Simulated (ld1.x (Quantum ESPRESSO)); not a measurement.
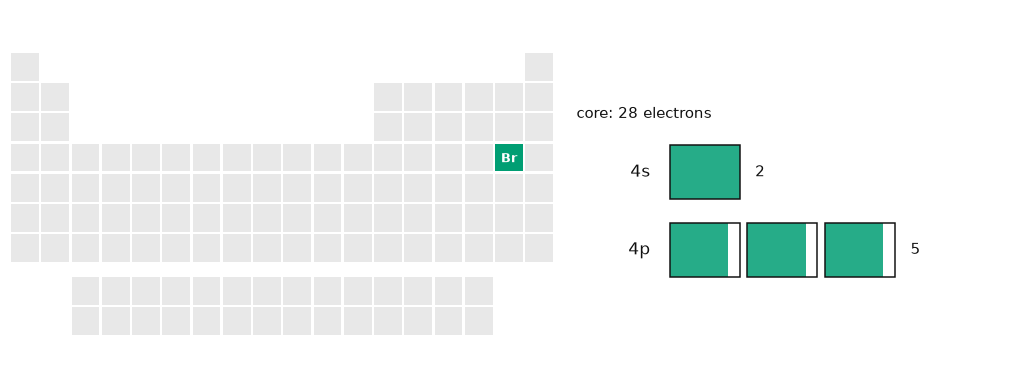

*Left, the place of bromine in the periodic table; right, the valence shells of the reference configuration: a box for each of the 2l + 1 orbitals, shaded by the share of the shell that is filled, with the electron count at the right.*

Pseudopotential generation: Br (part 1 of 2)

- system: bromine (Br, Z = 35), core [Ar] 3d10, reference valence 4s2 4p5, valence charge 7.
- method: TM potential, LDA (PZ), scalar-relativistic, made with ld1.x (Quantum ESPRESSO) 7.5

**Summary**

- outcome: generated, with a ghost state
- cutoffs needed: 100 Ry and 300 Ry (the cutoffs, on a coarse ladder, from which the occupation-weighted sum of valence levels, in a spherical-Bessel basis at the reference potential, stays within 10 and 1 mRy of its value at 400 Ry); ghost states and empty shells don't enter this sum
- ghost test: ghost states below the valence levels: d at -410.5 eV, s at -95.0 eV (spherical-Bessel basis up to 400 Ry, 20 bohr box)
- largest excitation error: -46 meV (all-electron minus pseudo) for 4s2 4p1, out of 7 test configurations
- range over which the phases arctan(r u′/u) at the test radius agree within 0.05 rad (a looser test near the poles than one of phase shifts): s: over the whole range computed; p: up to about 0.9 Ry; d: up to about 1.1 Ry
- hardware: 1 CPU thread, shared host
- wall time: 1.9 s

**Remarks**

The potential has a bound ghost state, so it can't be used as it stands.

**Input**
```
 &input
   title='Br', zed=35., rel=1, dft='PZ', iswitch=3,
   config='[Ar] 3d10 4s2 4p5 4d-2',
   nld=3, rlderiv=1.55, eminld=-3.0, emaxld=5.0, deld=0.02
 /
 &inputp
   pseudotype=2, tm=.true., lloc=-1, rcloc=0.95,
   nlcc=.true., rcore=0.95,
   file_pseudopw='Br.UPF', file_wfcaegen='ae.wfc', file_wfcncgen='nc.wfc', file_beta='beta', file_chi='chi'
 /
3
4S  1  0   2.00   0.00  1.05  1.05  0.0
4P  2  1   5.00   0.00  1.40  1.40  0.0
4D  3  2  -2.00  -0.20  1.25  1.25  0.0
 &test
   configts(1)='4s2 4p5'
 /
```

**Input of the test run**
```
 &input
   title='Br', zed=35., rel=1, dft='PZ', iswitch=2,
   config='[Ar] 3d10 4s2 4p5 4d-2'
 /
 &test
   file_pseudo='Br.UPF', nconf=10,
   configts(1)='4s2 4p5',
   configts(2)='4s2 4p4',
   configts(3)='4s2 4p3',
   configts(4)='4s2 4p2',
   configts(5)='4s2 4p5.3',
   configts(6)='4s1 4p5',
   configts(7)='4s1 4p6',
   configts(8)='4s2 4p1',
   configts(9)='4s2 4p5', lsdts(9)=1,
   configts(10)='4s2 4p4', lsdts(10)=1
 /
```

Launched with:
```bash
ld1.x < Br.in > Br.out
```

**Output**
```
     Program LD1 v.7.5
     --------------------------- All-electron run ----------------------------

     Br
     scalar relativistic calculation

     atomic number is 35.00
     dft =PZ   lsd =0 sic =0 latt =0  beta=0.20 tr2=1.0E-14
     Exchange-correlation= PZ
                           (   1   1   0   0   0   0   0)
     mesh =1213 r(mesh) =  98.95369 a.u. xmin = -7.00 dx = 0.01250
     1 Ry =  13.60569312 eV, c = 137.03599908

     n l     nl                  e(Ry)          e(Ha)          e(eV)
     1 0     1S 1( 2.00)      -977.2341      -488.6170    -13295.9467
     2 0     2S 1( 2.00)      -127.1934       -63.5967     -1730.5538
     2 1     2P 1( 6.00)      -112.2959       -56.1479     -1527.8629
     3 0     3S 1( 2.00)       -17.4337        -8.7168      -237.1972
     3 1     3P 1( 6.00)       -12.7307        -6.3654      -173.2106
     3 2     3D 1(10.00)        -4.9245        -2.4622       -67.0010
     4 0     4S 1( 2.00)        -1.4936        -0.7468       -20.3216
     4 1     4P 1( 5.00)        -0.5885        -0.2943        -8.0071

     final scf error:  6.0E-15 reached in  28 iterations

     Etot =   -5206.226989 Ry,   -2603.113494 Ha,  -70834.326738 eV

     Ekin =    5317.054446 Ry,    2658.527223 Ha,   72342.211109 eV
     Encl =  -12560.638682 Ry,   -6280.319341 Ha, -170896.195341 eV
     Eh   =    2214.838554 Ry,    1107.419277 Ha,   30134.413688 eV
     Exc  =    -177.481307 Ry,     -88.740653 Ha,   -2414.756194 eV

     normalization and overlap integrals

     s(1S/1S) =  1.000000  <r> =   0.0428  <r2> =    0.0025  r(max) =   0.0279
     s(2S/2S) =  1.000000  <r> =   0.1898  <r2> =    0.0425  r(max) =   0.1604
     s(2P/2P) =  1.000000  <r> =   0.1656  <r2> =    0.0336  r(max) =   0.1280
     s(3S/3S) =  1.000000  <r> =   0.5526  <r2> =    0.3514  r(max) =   0.4817
     s(3P/3P) =  1.000000  <r> =   0.5649  <r2> =    0.3741  r(max) =   0.4817
     s(3D/3D) =  1.000000  <r> =   0.5909  <r2> =    0.4336  r(max) =   0.4305
     s(4S/4S) =  1.000000  <r> =   1.6700  <r2> =    3.2062  r(max) =   1.4115
     s(4P/4P) =  1.000000  <r> =   2.1030  <r2> =    5.2253  r(max) =   1.6606

     ------------------------ End of All-electron run ------------------------

     --------------------- Generating NC pseudopotential ---------------------

      Generating local potential from pseudized AE potential:
      Matching radius rcloc =   0.9500

      Local pseudo, rcloc= 0.946 Estimated cut-off energy=    27.37 Ry

      Computing core charge for nlcc:

       r > 0.96 : true rho core
       r < 0.96 : rho core = a sin(br)/r    a=  15.66  b=   2.78

      Integrated core pseudo-charge :   7.23

      Wfc   4S  rcut= 1.046  Using Troullier-Martins method

      Wfc   4P  rcut= 1.411  Using Troullier-Martins method

      Wfc   4D  rcut= 1.246  Using Troullier-Martins method

     ------------------- End of pseudopotential generation -------------------

     --------------------------- All-electron run ----------------------------

     Br
     scalar relativistic calculation

     atomic number is 35.00
     dft =PZ   lsd =0 sic =0 latt =0  beta=0.20 tr2=1.0E-14
     Exchange-correlation= PZ
                           (   1   1   0   0   0   0   0)
     mesh =1213 r(mesh) =  98.95369 a.u. xmin = -7.00 dx = 0.01250
     1 Ry =  13.60569312 eV, c = 137.03599908

     n l     nl                  e(Ry)          e(Ha)          e(eV)
     1 0     1S 1( 2.00)      -977.2341      -488.6170    -13295.9467
     2 0     2S 1( 2.00)      -127.1934       -63.5967     -1730.5538
     2 1     2P 1( 6.00)      -112.2959       -56.1479     -1527.8629
     3 0     3S 1( 2.00)       -17.4337        -8.7168      -237.1972
     3 1     3P 1( 6.00)       -12.7307        -6.3654      -173.2106
     3 2     3D 1(10.00)        -4.9245        -2.4622       -67.0010
     4 0     4S 1( 2.00)        -1.4936        -0.7468       -20.3216
     4 1     4P 1( 5.00)        -0.5885        -0.2943        -8.0071

     final scf error:  6.0E-15 reached in  28 iterations

     Etot =   -5206.226989 Ry,   -2603.113494 Ha,  -70834.326738 eV

     Ekin =    5317.054446 Ry,    2658.527223 Ha,   72342.211109 eV
     Encl =  -12560.638682 Ry,   -6280.319341 Ha, -170896.195341 eV
     Eh   =    2214.838554 Ry,    1107.419277 Ha,   30134.413688 eV
     Exc  =    -177.481307 Ry,     -88.740653 Ha,   -2414.756194 eV

     normalization and overlap integrals

     s(1S/1S) =  1.000000  <r> =   0.0428  <r2> =    0.0025  r(max) =   0.0279
     s(2S/2S) =  1.000000  <r> =   0.1898  <r2> =    0.0425  r(max) =   0.1604
     s(2P/2P) =  1.000000  <r> =   0.1656  <r2> =    0.0336  r(max) =   0.1280
     s(3S/3S) =  1.000000  <r> =   0.5526  <r2> =    0.3514  r(max) =   0.4817
     s(3P/3P) =  1.000000  <r> =   0.5649  <r2> =    0.3741  r(max) =   0.4817
     s(3D/3D) =  1.000000  <r> =   0.5909  <r2> =    0.4336  r(max) =   0.4305
     s(4S/4S) =  1.000000  <r> =   1.6700  <r2> =    3.2062  r(max) =   1.4115
     s(4P/4P) =  1.000000  <r> =   2.1030  <r2> =    5.2253  r(max) =   1.6606

     ------------------------ End of All-electron run ------------------------

     Computing logarithmic derivative in   1.55026
     Computing logarithmic derivative in   1.55026
     Computing the partial wave expansion
     R is outside the sphere for l=    0 j= 0.00
     R is outside the sphere for l=    1 j= 0.00
     R is outside the sphere for l=    2 j= 0.00

     ---------------------- Testing the pseudopotential ----------------------

     Br
     scalar relativistic calculation

     atomic number is 35.00   valence charge is  7.00
     dft =PZ   lsd =0 sic =0 latt =0  beta=0.20 tr2=1.0E-14
     mesh =1213 r(mesh) =  98.95369 xmin = -7.00 dx = 0.01250

     n l     nl             e AE (Ry)        e PS (Ry)    De AE-PS (Ry)
     1 0     4S   1( 2.00)       -1.49361       -1.49358       -0.00003
     2 1     4P   1( 5.00)       -0.58851       -0.58851       -0.00000

     eps = 5.9E-16  iter =  4

     Etot =   -5206.226989 Ry,   -2603.113494 Ha,  -70834.326738 eV
     Etotps =   -39.727314 Ry,     -19.863657 Ha,    -540.517644 eV

     Ekin =       9.037231 Ry,       4.518615 Ha,     122.957788 eV
     Encl =     -59.906249 Ry,     -29.953125 Ha,    -815.066042 eV
     Ehrt =      22.415167 Ry,      11.207583 Ha,     304.973883 eV
     Ecxc =     -18.731221 Ry,      -9.365611 Ha,    -254.851248 eV
     (Ecc =     -12.559598 Ry,      -6.279799 Ha,    -170.882032 eV)
     Epseu=       7.457759 Ry,       3.728879 Ha,     101.467977 eV

     ---------------------- End of pseudopotential test ----------------------
```

**Output of the test run (extracts)**
```
     ---------------------- Testing the pseudopotential ----------------------

     Br
     scalar relativistic calculation

     atomic number is 35.00   valence charge is  7.00
     dft =PZ   lsd =0 sic =0 latt =0  beta=0.20 tr2=1.0E-14
     mesh =1213 r(mesh) =  98.95369 xmin = -7.00 dx = 0.01250

     n l     nl             e AE (Ry)        e PS (Ry)    De AE-PS (Ry)
     1 0     4S   1( 2.00)       -1.49361       -1.49358       -0.00003
     2 1     4P   1( 5.00)       -0.58851       -0.58851       -0.00000

     eps = 1.0E-15  iter =  4

     Etot =   -5206.226989 Ry,   -2603.113494 Ha,  -70834.326738 eV
     Etotps =   -39.727314 Ry,     -19.863657 Ha,    -540.517650 eV

     Ekin =       9.037230 Ry,       4.518615 Ha,     122.957782 eV
     Encl =     -59.906249 Ry,     -29.953125 Ha,    -815.066044 eV
     Ehrt =      22.415167 Ry,      11.207583 Ha,     304.973883 eV
     Ecxc =     -18.731221 Ry,      -9.365611 Ha,    -254.851248 eV
     (Ecc =     -12.559598 Ry,      -6.279799 Ha,    -170.882032 eV)
     Epseu=       7.457759 Ry,       3.728879 Ha,     101.467978 eV

     ---------------------- End of pseudopotential test ----------------------

     ---------------------- Testing the pseudopotential ----------------------

     Br
     scalar relativistic calculation

     atomic number is 35.00   valence charge is  7.00
     dft =PZ   lsd =0 sic =0 latt =0  beta=0.20 tr2=1.0E-14
     mesh =1213 r(mesh) =  98.95369 xmin = -7.00 dx = 0.01250

     n l     nl             e AE (Ry)        e PS (Ry)    De AE-PS (Ry)
     1 0     4S   1( 2.00)       -2.24847       -2.24736       -0.00111
     2 1     4P   1( 4.00)       -1.29619       -1.29555       -0.00064

     eps = 8.6E-15  iter = 18

     Etot =   -5205.292947 Ry,   -2602.646473 Ha,  -70821.618450 eV
     Etotps =   -38.793410 Ry,     -19.396705 Ha,    -527.811228 eV
     dEtot_ae =       0.934042 Ry
     dEtot_ps =       0.933905 Ry,   Delta E=       0.000137 Ry

     Ekin =       8.501017 Ry,       4.250508 Ha,     115.662225 eV
     Encl =     -54.198185 Ry,     -27.099093 Ha,    -737.403879 eV
     Ehrt =      17.545894 Ry,       8.772947 Ha,     238.724053 eV
     Ecxc =     -18.076083 Ry,      -9.038041 Ha,    -245.937636 eV
     (Ecc =     -12.559598 Ry,      -6.279799 Ha,    -170.882032 eV)
     Epseu=       7.433947 Ry,       3.716974 Ha,     101.144008 eV

     ---------------------- End of pseudopotential test ----------------------

     ---------------------- Testing the pseudopotential ----------------------

     Br
     scalar relativistic calculation

     atomic number is 35.00   valence charge is  7.00
     dft =PZ   lsd =0 sic =0 latt =0  beta=0.20 tr2=1.0E-14
     mesh =1213 r(mesh) =  98.95369 xmin = -7.00 dx = 0.01250

     n l     nl             e AE (Ry)        e PS (Ry)    De AE-PS (Ry)
     1 0     4S   1( 2.00)       -3.09196       -3.08988       -0.00208
     2 1     4P   1( 3.00)       -2.08969       -2.08870       -0.00099

     eps = 9.1E-15  iter = 11

     Etot =   -5203.606627 Ry,   -2601.803313 Ha,  -70798.674895 eV
     Etotps =   -37.107685 Ry,     -18.553843 Ha,    -504.875781 eV
     dEtot_ae =       2.620362 Ry
     dEtot_ps =       2.619629 Ry,   Delta E=       0.000733 Ry

     Ekin =       7.646577 Ry,       3.823289 Ha,     104.036982 eV
     Encl =     -47.571633 Ry,     -23.785817 Ha,    -647.245041 eV
     Ehrt =      12.887601 Ry,       6.443801 Ha,     175.344749 eV
     Ecxc =     -17.321524 Ry,      -8.660762 Ha,    -235.671334 eV
     (Ecc =     -12.559598 Ry,      -6.279799 Ha,    -170.882032 eV)
     Epseu=       7.251293 Ry,       3.625646 Ha,      98.658863 eV

     ---------------------- End of pseudopotential test ----------------------

     ---------------------- Testing the pseudopotential ----------------------

     Br
     scalar relativistic calculation

     atomic number is 35.00   valence charge is  7.00
     dft =PZ   lsd =0 sic =0 latt =0  beta=0.20 tr2=1.0E-14
     mesh =1213 r(mesh) =  98.95369 xmin = -7.00 dx = 0.01250

     n l     nl             e AE (Ry)        e PS (Ry)    De AE-PS (Ry)
     1 0     4S   1( 2.00)       -4.00545       -4.00383       -0.00163
     2 1     4P   1( 2.00)       -2.95199       -2.95263        0.00064

     eps = 5.7E-15  iter =  7

     Etot =   -5201.091420 Ry,   -2600.545710 Ha,  -70764.453772 eV
     Etotps =   -34.592503 Ry,     -17.296252 Ha,    -470.654985 eV
     dEtot_ae =       5.135568 Ry
     dEtot_ps =       5.134811 Ry,   Delta E=       0.000757 Ry

     Ekin =       6.475149 Ry,       3.237575 Ha,      88.098891 eV
     Encl =     -40.105402 Ry,     -20.052701 Ha,    -545.661796 eV
     Ehrt =       8.699185 Ry,       4.349593 Ha,     118.358444 eV
     Ecxc =     -16.492746 Ry,      -8.246373 Ha,    -224.395241 eV
     (Ecc =     -12.559598 Ry,      -6.279799 Ha,    -170.882032 eV)
     Epseu=       6.831311 Ry,       3.415655 Ha,      92.944717 eV

     ---------------------- End of pseudopotential test ----------------------

     ---------------------- Testing the pseudopotential ----------------------

     Br
     scalar relativistic calculation

     atomic number is 35.00   valence charge is  7.00
     dft =PZ   lsd =0 sic =0 latt =0  beta=0.20 tr2=1.0E-14
     mesh =1213 r(mesh) =  98.95369 xmin = -7.00 dx = 0.01250

     n l     nl             e AE (Ry)        e PS (Ry)    De AE-PS (Ry)
     1 0     4S   1( 2.00)       -1.28912       -1.28934        0.00021
     2 1     4P   1( 5.30)       -0.39710       -0.39722        0.00012

     eps = 2.9E-15  iter =  7

     Etot =   -5206.374526 Ry,   -2603.187263 Ha,  -70836.334085 eV
     Etotps =   -39.874896 Ry,     -19.937448 Ha,    -542.525595 eV
     dEtot_ae =      -0.147537 Ry
     dEtot_ps =      -0.147581 Ry,   Delta E=       0.000044 Ry

     Ekin =       9.135357 Ry,       4.567678 Ha,     124.292857 eV
     Encl =     -61.411737 Ry,     -30.705868 Ha,    -835.549244 eV
     Ehrt =      23.859373 Ry,      11.929686 Ha,     324.623302 eV
     Ecxc =     -18.902264 Ry,      -9.451132 Ha,    -257.178398 eV
     (Ecc =     -12.559598 Ry,      -6.279799 Ha,    -170.882032 eV)
     Epseu=       7.444375 Ry,       3.722188 Ha,     101.285888 eV

     ---------------------- End of pseudopotential test ----------------------

     ---------------------- Testing the pseudopotential ----------------------

     Br
     scalar relativistic calculation

     atomic number is 35.00   valence charge is  7.00
     dft =PZ   lsd =0 sic =0 latt =0  beta=0.20 tr2=1.0E-14
     mesh =1213 r(mesh) =  98.95369 xmin = -7.00 dx = 0.01250

     n l     nl             e AE (Ry)        e PS (Ry)    De AE-PS (Ry)
     1 0     4S   1( 1.00)       -2.30897       -2.30837       -0.00059
     2 1     4P   1( 5.00)       -1.34399       -1.34265       -0.00134

     eps = 2.0E-16  iter = 12

     Etot =   -5204.334312 Ry,   -2602.167156 Ha,  -70808.575561 eV
     Etotps =   -37.834532 Ry,     -18.917266 Ha,    -514.765029 eV
     dEtot_ae =       1.892677 Ry
     dEtot_ps =       1.892783 Ry,   Delta E=      -0.000106 Ry

     Ekin =       8.908898 Ry,       4.454449 Ha,     121.211727 eV
     Encl =     -52.789030 Ry,     -26.394515 Ha,    -718.231347 eV
     Ehrt =      17.236829 Ry,       8.618414 Ha,     234.519000 eV
     Ecxc =     -17.939540 Ry,      -8.969770 Ha,    -244.079881 eV
     (Ecc =     -12.559598 Ry,      -6.279799 Ha,    -170.882032 eV)
     Epseu=       6.748313 Ry,       3.374156 Ha,      91.815471 eV

     ---------------------- End of pseudopotential test ----------------------

     ---------------------- Testing the pseudopotential ----------------------

     Br
     scalar relativistic calculation

     atomic number is 35.00   valence charge is  7.00
     dft =PZ   lsd =0 sic =0 latt =0  beta=0.20 tr2=1.0E-14
     mesh =1213 r(mesh) =  98.95369 xmin = -7.00 dx = 0.01250

     n l     nl             e AE (Ry)        e PS (Ry)    De AE-PS (Ry)
     1 0     4S   1( 1.00)       -1.55217       -1.55316        0.00099
     2 1     4P   1( 6.00)       -0.63192       -0.63141       -0.00051

     eps = 1.8E-15  iter =  8

     Etot =   -5205.314276 Ry,   -2602.657138 Ha,  -70821.908652 eV
     Etotps =   -38.813764 Ry,     -19.406882 Ha,    -528.088158 eV
     dEtot_ae =       0.912712 Ry
     dEtot_ps =       0.913551 Ry,   Delta E=      -0.000838 Ry

     Ekin =       9.419970 Ry,       4.709985 Ha,     128.165223 eV
     Encl =     -58.493735 Ry,     -29.246868 Ha,    -795.847811 eV
     Ehrt =      22.085218 Ry,      11.042609 Ha,     300.484697 eV
     Ecxc =     -18.598329 Ry,      -9.299165 Ha,    -253.043163 eV
     (Ecc =     -12.559598 Ry,      -6.279799 Ha,    -170.882032 eV)
     Epseu=       6.773113 Ry,       3.386556 Ha,      92.152896 eV

     ---------------------- End of pseudopotential test ----------------------

     ---------------------- Testing the pseudopotential ----------------------

     Br
     scalar relativistic calculation

     atomic number is 35.00   valence charge is  7.00
     dft =PZ   lsd =0 sic =0 latt =0  beta=0.20 tr2=1.0E-14
     mesh =1213 r(mesh) =  98.95369 xmin = -7.00 dx = 0.01250

     n l     nl             e AE (Ry)        e PS (Ry)    De AE-PS (Ry)
     1 0     4S   1( 2.00)       -4.97632       -4.97929        0.00297
     2 1     4P   1( 1.00)       -3.87099       -3.87889        0.00790  !

     eps = 2.2E-15  iter =  9

     Etot =   -5197.684761 Ry,   -2598.842381 Ha,  -70718.103813 eV
     Etotps =   -31.181721 Ry,     -15.590860 Ha,    -424.248921 eV
     dEtot_ae =       8.542227 Ry
     dEtot_ps =       8.545594 Ry,   Delta E=      -0.003366 Ry

     Ekin =       4.976789 Ry,       2.488395 Ha,      67.712668 eV
     Encl =     -31.786282 Ry,     -15.893141 Ha,    -432.474405 eV
     Ehrt =       5.166749 Ry,       2.583375 Ha,      70.297206 eV
     Ecxc =     -15.603765 Ry,      -7.801883 Ha,    -212.300039 eV
     (Ecc =     -12.559598 Ry,      -6.279799 Ha,    -170.882032 eV)
     Epseu=       6.064788 Ry,       3.032394 Ha,      82.515649 eV

     ---------------------- End of pseudopotential test ----------------------
```

(Continued in part 2.)
